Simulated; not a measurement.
# Rb on W(110): the work function

The potential energy of an electron, averaged over planes parallel to the surface, for a clean slab of W(110) and one with Rb on its upper face (PBE). Zero is each slab's Fermi level.

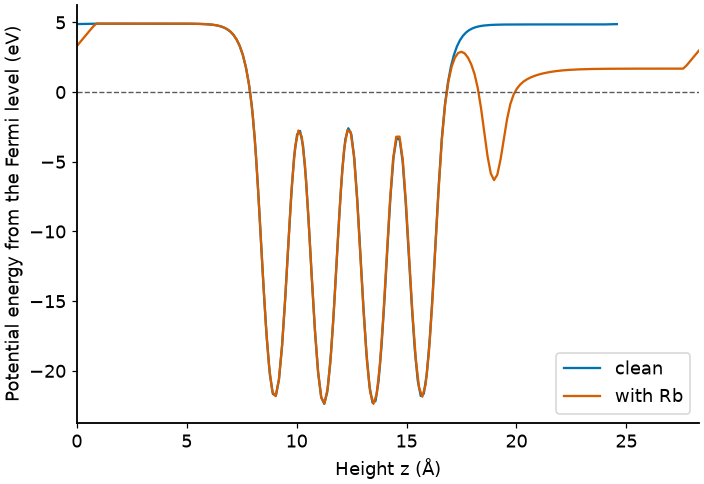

There is one Rb atom to 28.2 Å² of surface. Rb lowers the work function of the covered face from 4.84 to 1.67 eV; the bare lower face of the same slab stays at 4.90 eV. A drop means that the layer carries a dipole with its positive end outwards, of 0.49 e Å for each adsorbate. The slopes at the cell's edges are the counter-step of the dipole correction.

Unless a measurement is named, the values are calculated.

What the underlying runs cost (PBE, cutoff 420 eV), all on 4 threads of Arm Neoverse V1, shared host:

| run | formula | atoms | k-mesh | wall time |
| --- | --- | --- | --- | --- |
| relaxation of atoms | W | 4 | 12×12×1 | 27 s |
| relaxation of atoms and DOS | RbW16 | 17 | 6×6×1 | 7.6 min |
